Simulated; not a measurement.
**Sc3TlSi: single-point calculation**

System: Sc3TlSi (5 atoms in the cell).
Method: DFT, PBE, plane waves, PAW, no spin polarisation.

The structure is a generated one, with these elements put on the sites of a known structure type; it need not be a known phase. Figures and captions count atoms from 1; the log counts them from 0 in places.

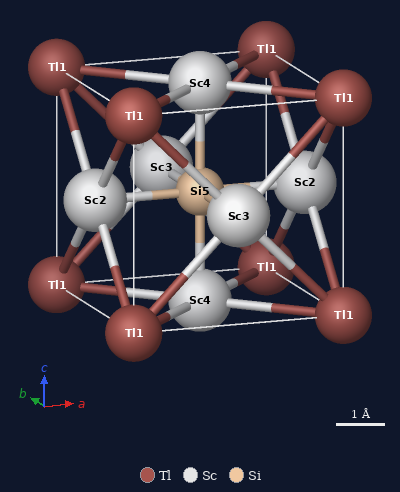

Figure 1. The structure as given in the input (ball-and-stick view of the cell of the calculation, seen slightly off an axis; atoms are numbered from 1 in the order of the input).

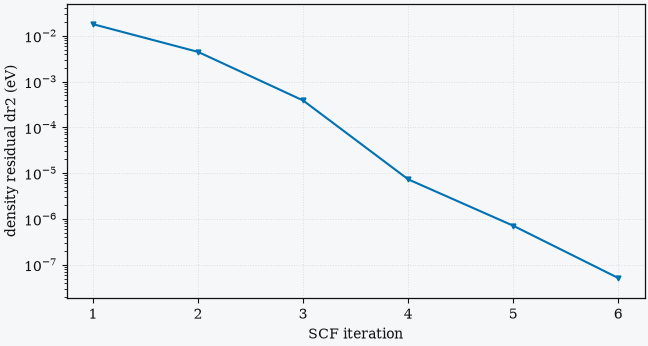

Figure 2. Convergence of the self-consistent field: density residual dr2 against the SCF iteration. The residual falls at every step.

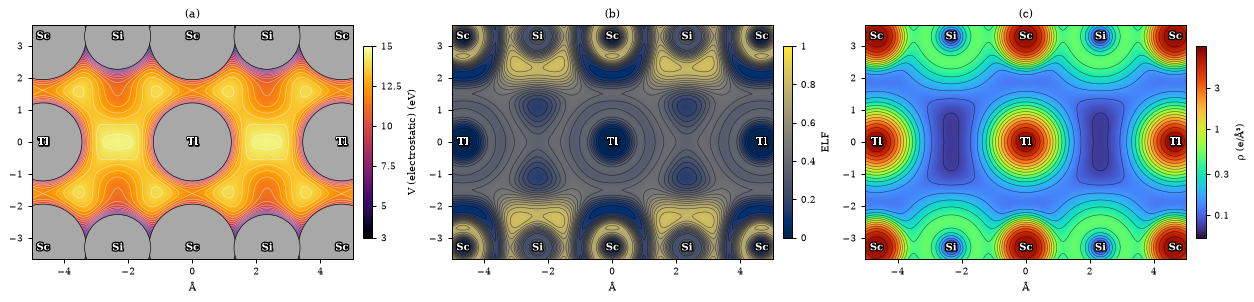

Figure 3. (a) electrostatic potential energy of an electron; (b) electron localisation function; (c) valence electron density on the (011) plane of the conventional cell. Grey discs, where drawn, cover atomic cores. Atoms in the plane: Tl, Sc and Si. Sc–Si (2.33 Å): ρ at the midpoint is about 0.44 e/Å³; the ELF is about 0.30 at the midpoint (a polar contact without a shared pair, in a metal). Sc–Tl (3.30 Å): ρ at the midpoint is about 0.14 e/Å³, with its minimum of 0.12 e/Å³ about 1.4 Å from Sc; the ELF is about 0.35 at the midpoint (no localised pair between them). Away from the nuclei the density in this plane falls to 0.07 e/Å³ at its lowest. The strong features right at Sc lie inside the PAW spheres (semicore, d or f shells) and say nothing about bonding. Outside the cores the potential energy rises away from the atoms and is highest about 2.3 Å from the nearest atoms; outside the discs it spans about 11 eV, and its zero is arbitrary. In a PAW calculation such maps are meaningful between the atoms, not at the nuclei.

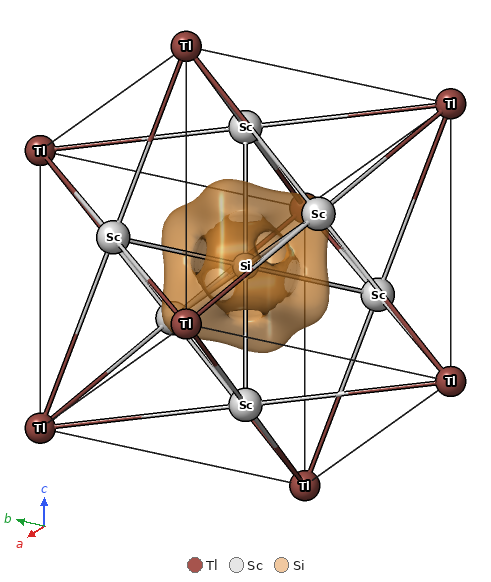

Figure 4. Isosurface of the ELF at 0.7 (orange), seen at an oblique angle. Core shells and regions of very low density are left out. Sticks mark near contacts. The outline is the cell set on symmetry axes. Along the contacts the grid gives the following. Sc–Si (2.33 Å): the ELF is about 0.30 at the midpoint (no shared pair; the contact is polar). Sc–Tl (3.30 Å): the ELF is about 0.35 at the midpoint (no shared electron pair).

The input that produced these results follows, with the program's output.

The input:
```yaml
crystal:
  lattice:
    - [4.664791, 0.0, 0.0]
    - [0.0, 4.664791, 0.0]
    - [0.0, 0.0, 4.664791]
  atoms:
    - { symbol: Tl, position: [0.0, 0.0, 0.0] }
    - { symbol: Sc, position: [0.0, 0.5, 0.5] }
    - { symbol: Sc, position: [0.5, 0.0, 0.5] }
    - { symbol: Sc, position: [0.5, 0.5, 0.0] }
    - { symbol: Si, position: [0.5, 0.5, 0.5] }
  symmetry: { tolerance: 0.0003 }
kpoints:
  mp_grid: { grid: [4, 4, 4], shift: [0, 0, 0] }
magnetization:
  spin_polarized: false
scf:
  occupations: { method: cold, width: 0.2988 }
hamiltonian:
  pseudopotentials: { kind: paw }
  xc: pbe
basis:
  ecutwfc: 420
output:
  forces: true
  stress: true
  eigenvalues: true
  write_density: true
  write_potential: true
  elf: true
  volumetric_format: npy
```

Launched with:
```bash
dft run input.yaml --threads 1 --pin off --max-ram 2560MiB --backend cpu --events-out ev --progress --plain --runs-dir out
```

What the program printed:
```
Engine: dft, x86_64-unknown-linux-gnu
Pseudopotentials: kind: paw
Pseudopotential: Tl, paw, valence charge 13, recommended cutoff 420 eV (normal), Tl.paw
Pseudopotential: Sc, paw, valence charge 11, recommended cutoff 420 eV (normal), Sc.paw
Pseudopotential: Si, paw, valence charge 4, recommended cutoff 420 eV (normal), Si.paw
Functional definition: PBE
  parameter kappa = 0.804
  parameter beta = 0.06672455060314922
  exchange = pbe_x(kappa = kappa, mu = beta*pi^2/3)
  correlation = pbe_c(beta = beta)
Crystal: 5 atoms, lattice volume = 101.507 Å³
Basis set: ecut = 420 eV, 1935 PW (Γ), exchange–correlation on 64×64×64 points (8 copies of the dense FFT grid, shifted against one another)
Bands: 30, of which v1, the nominal top of the filled ones, is band 25 counted from 1 (24 counted from 0)
Symmetry: 48 space group operations
Space group: Pm-3m (ITA 221), of the structure as read, at distance tolerance 1.4e-3 Å
k-points: 10 of 64
Non-local potential: Tl, projectors of the file, l = 0: 2, l = 1: 2, l = 2: 2, l = 3: 1
Non-local potential: Sc, projectors of the file, l = 0: 3, l = 1: 2, l = 2: 3, l = 3: 1
Non-local potential: Si, projectors of the file, l = 0: 2, l = 1: 2, l = 2: 2
PAW form: soft (Blöchl's): semilocal exchange-correlation on the pseudo side does not see the compensation charge
PAW one-centre angular grid: Tl, 590 points (default); XC on 64 Gauss nodes
PAW one-centre angular grid: Sc, 590 points (default); XC on 64 Gauss nodes
PAW one-centre angular grid: Si, 110 points (default); XC on 64 Gauss nodes
Initial density: superposition of atomic densities (neutral atoms: chi_scale 0, normalization atom), corrected by the library's trained network
Initial wavefunctions: pseudopotential atomic-orbital guess
Functional: x = pbe(κ = 0.804, μ = 0.2195149727645171), c = pbe(β = 0.06672455060314922)
SCF iter   1: F=—  HF=-18487.351623 eV  |F-HF|=—  |Δ(HF+E_count)|=         —  Δρ=2.89e-3  dr2=1.79e-2  ethr=1.77e-3  ⟨swp⟩=4.1  Hψ=1216  notcnv=0
preconditioner: auto → Kerker (q_TF=auto, 2.425 Å⁻¹)  [metal: Δε(μ)=0.084 eV  Ē_g=7.379 eV  σ=0.299 eV  W_gap=0.20  n_scr=26 (ndim 8)  ℏωp=18.8 eV  f_vac=0.000  D(μ)=4.10/eV (n_scr^D=32)]
SCF iter   2: F=—  HF=-18487.348496 eV  |F-HF|=—  |Δ(HF+E_count)|=   3.13e-3  S|Δr|=    0.00e0  Δρ=1.43e-3  dr2=4.44e-3  ethr=3.58e-5  ⟨swp⟩=1.8  Hψ=407  notcnv=0
SCF iter   3: F=—  HF=-18487.347847 eV  |F-HF|=—  |Δ(HF+E_count)|=   6.49e-4  S|Δr|=    0.00e0  Δρ=4.44e-4  dr2=3.86e-4  ethr=8.88e-6  ⟨swp⟩=2.0  Hψ=367  notcnv=0
SCF iter   4: F=—  HF=-18487.347810 eV  |F-HF|=—  |Δ(HF+E_count)|=   3.68e-5  S|Δr|=    0.00e0  Δρ=8.40e-5  dr2=7.33e-6  ethr=7.72e-7  ⟨swp⟩=2.0  Hψ=370  notcnv=0
SCF iter   5: F=—  HF=-18487.347734 eV  |F-HF|=—  |Δ(HF+E_count)|=   7.58e-5  S|Δr|=    0.00e0  Δρ=2.22e-5  dr2=7.11e-7  ethr=1.47e-8  ⟨swp⟩=3.0  Hψ=566  notcnv=0
SCF iter   6: F=-18487.347734 eV  HF=-18487.347734 eV  |F-HF|=1.55e-8  |Δ(HF+E_count)|=   6.07e-8  S|Δr|=    0.00e0  Δρ=6.19e-6  dr2=5.13e-8  ethr=2.00e-10  ⟨swp⟩=10.2  Hψ=1987  notcnv=0
SCF 1 converged in 6 iterations: F = -18487.347734 eV  dr2 = 5.13e-8
  greatest PAW one-centre occupation: 0.998 electrons in one spin orbital (limit 2), on the Sc atom at site 2 (counted from 0), in its partial waves of l = 0
SCF converged after 6 iterations
Stability not checked: this state was not tested for a lower state beside it, because cold or Methfessel-Paxton smearing, or corrected tetrahedra, fill the levels in a way that the test cannot read (fill_not_monotonic; see scf.lower_state_search)
Free energy (F): -18487.347734 eV
Harris-Foulkes:  -18487.347734 eV  (|F-HF|=1.55e-8)
Internal energy: -18487.438281 eV  (E = F + TS)
E sigma→0 (E₀):  -18487.377916 eV
Entropy (-TS):   0.090547 eV (18.109 meV/atom)
Fermi energy:    10.763499 eV
--- Per-component energies (eV) ---
  E_band       = -394.987505
  E_kinetic    = 1177.767968
  E_local      = -3278.850366  (includes V_loc(G=0)·N_el)
  E_nonlocal   = 596.555224
  E_hartree    = 1162.975813
  E_xc         = -605.796513
  E_vxc        = -585.995538  (∫ρ·V_xc dr)
  E_paw        = -13548.322822  (= ΣΔE_a)
  E_vpaw       = -630.414499  (= ΣTr[D̂ρ^β])
  E_aug_tail   = 0.000071  (compensation charges beyond the density's cutoff)
  E_ewald      = -3991.767655
  E_smearing   = 0.090547  (= −TS)
  E_closure    = -0.000000  (closes the sum)
  Σ components = -18487.347734   (vs F -18487.347734, Δ=0.00e0)
--- Forces (eV/Å), atoms counted from 1 ---
  atom   1  Tl    -0.00000000     0.00000000     0.00000000
  atom   2  Sc     0.00000000    -0.00000000    -0.00000000
  atom   3  Sc     0.00000000    -0.00000000     0.00000000
  atom   4  Sc     0.00000000    -0.00000000     0.00000000
  atom   5  Si     0.00000000    -0.00000000     0.00000000
  max |Σ_I F_I| component: 9.69e-29 eV/Å
--- Stress (GPa, compression-positive) ---
       19.312577      -0.000000       0.000000
        0.000000      19.312577       0.000000
       -0.000000       0.000000      19.312577
  P = ⅓ Tr σ = 19.3126 GPa (193.126 kbar)
--- Band table (eV; the first three rows and the last of 10) ---
  k-point 0: bands = ["-37.9718", "-37.9113", "-37.9113", "-16.8113", "-16.8113", "-16.8113", "-16.5991", "-16.5991", "-16.5991", "-16.5230", "-16.5230", "-16.5230", "0.2315", "0.2315", "0.2626", "0.2626", "0.2626", "1.9559", "4.5988", "10.1817", "10.1817", "10.1817", "10.5279", "10.5279", "10.5279", "11.0565", "11.0565", "13.3005", "13.3005", "13.7568"]
  k-point 1: bands = ["-37.9640", "-37.9187", "-37.9113", "-16.7898", "-16.7898", "-16.7780", "-16.6074", "-16.6074", "-16.6014", "-16.5707", "-16.5372", "-16.5372", "0.2408", "0.2628", "0.2650", "0.2675", "0.2675", "2.3704", "4.6717", "8.8693", "10.0135", "10.0135", "10.4762", "10.4762", "10.6056", "10.6406", "11.4513", "12.4227", "13.3137", "13.3908"]
  k-point 2: bands = ["-37.9516", "-37.9306", "-37.9112", "-16.7625", "-16.7625", "-16.7099", "-16.6531", "-16.6231", "-16.6231", "-16.6037", "-16.5497", "-16.5497", "0.2500", "0.2675", "0.2724", "0.2724", "0.2938", "2.9964", "4.4844", "8.7562", "8.9133", "9.8932", "9.8932", "10.3757", "10.3757", "10.6928", "12.0814", "12.7334", "13.3013", "13.3013"]
  k-point 9: bands = ["-37.9304", "-37.9304", "-37.9304", "-17.0118", "-16.7378", "-16.7378", "-16.7378", "-16.5517", "-16.5517", "-16.5143", "-16.5143", "-16.5143", "0.2301", "0.2301", "0.2301", "0.3257", "0.3257", "4.9361", "5.2281", "7.4257", "7.4257", "7.4257", "10.0371", "10.0371", "10.0371", "12.6551", "12.6551", "12.6551", "12.6917", "12.6917"]
```

File rho_z.tsv:
```
# z_ang	rho[e/angstrom^3]
# format = dft-planar-average/11
# lattice	4.664791000	0.000000000	0.000000000
# lattice	0.000000000	4.664791000	0.000000000
# lattice	0.000000000	0.000000000	4.664791000
# sites	5
# site	81	0.000000000	0.000000000	0.000000000
# site	21	0.000000000	2.332395500	2.332395500
# site	21	2.332395500	0.000000000	2.332395500
# site	21	2.332395500	2.332395500	0.000000000
# site	14	2.332395500	2.332395500	2.332395500
0.000000	9.293767e-1
0.145775	8.806209e-1
0.291549	7.488344e-1
0.437324	5.736488e-1
0.583099	4.056743e-1
0.728874	2.823239e-1
0.874648	2.114117e-1
1.020423	1.791028e-1
1.166198	1.708804e-1
1.311972	1.814598e-1
1.457747	2.159928e-1
1.603522	2.925383e-1
1.749297	4.299173e-1
1.895071	6.176797e-1
2.040846	8.046495e-1
2.186621	9.332355e-1
2.332396	9.771218e-1
2.478170	9.332355e-1
2.623945	8.046495e-1
2.769720	6.176797e-1
2.915494	4.299173e-1
3.061269	2.925383e-1
3.207044	2.159928e-1
3.352819	1.814598e-1
3.498593	1.708804e-1
3.644368	1.791028e-1
3.790143	2.114117e-1
3.935917	2.823239e-1
4.081692	4.056743e-1
4.227467	5.736488e-1
4.373242	7.488344e-1
4.519016	8.806209e-1
```

File v_z.tsv:
```
# z_ang	v_es[eV]	v_tot[eV]
# format = dft-planar-average/11
# xc	pbe
# density_cutoff_ev	1680
# datasets	Tl=:simpson_from_first_knot:soft	Sc=:simpson_from_first_knot:soft	Si=:simpson_from_first_knot:soft
# lattice	4.664791000	0.000000000	0.000000000
# lattice	0.000000000	4.664791000	0.000000000
# lattice	0.000000000	0.000000000	4.664791000
# sites	5
# site	81	0.000000000	0.000000000	0.000000000
# site	21	0.000000000	2.332395500	2.332395500
# site	21	2.332395500	0.000000000	2.332395500
# site	21	2.332395500	2.332395500	0.000000000
# site	14	2.332395500	2.332395500	2.332395500
0.000000	4.156593e-1	-1.145641e1
0.145775	8.134985e-1	-1.093977e1
0.291549	1.962730e0	-9.449286e0
0.437324	3.710609e0	-7.159497e0
0.583099	5.811710e0	-4.407123e0
0.728874	7.920333e0	-1.662841e0
0.874648	9.641785e0	5.049738e-1
1.020423	1.063145e1	1.730116e0
1.166198	1.081635e1	2.001735e0
1.311972	1.024346e1	1.268879e0
1.457747	8.938119e0	-4.449448e-1
1.603522	6.872942e0	-3.121893e0
1.749297	4.027162e0	-6.691832e0
1.895071	7.854167e-1	-1.065865e1
2.040846	-2.222217e0	-1.426183e1
2.186621	-4.348876e0	-1.675126e1
2.332396	-5.118191e0	-1.764572e1
2.478170	-4.348876e0	-1.675126e1
2.623945	-2.222217e0	-1.426183e1
2.769720	7.854167e-1	-1.065865e1
2.915494	4.027162e0	-6.691832e0
3.061269	6.872942e0	-3.121893e0
3.207044	8.938119e0	-4.449448e-1
3.352819	1.024346e1	1.268879e0
3.498593	1.081635e1	2.001735e0
3.644368	1.063145e1	1.730116e0
3.790143	9.641785e0	5.049738e-1
3.935917	7.920333e0	-1.662841e0
4.081692	5.811710e0	-4.407123e0
4.227467	3.710609e0	-7.159497e0
4.373242	1.962730e0	-9.449286e0
4.519016	8.134985e-1	-1.093977e1
```

Results in brief:

- outcome: converged
- space group (tolerance 0.01 Å): Pm-3m (221)
- electrons treated: 50
- free energy: −18487.3477 eV
- Fermi energy: 10.763 eV
- pressure: 19.31 GPa
- largest force (length of the vector): under 0.001 eV/Å
- hardware: 1 thread of an x86-64 CPU, shared host
- wall time: 1.6 s
- peak memory: 0.43 GiB

Remarks:

Spin–orbit coupling is left out, which matters for Tl. The cell is under a pressure of 19.3 GPa at this level, so it is not at its equilibrium volume.
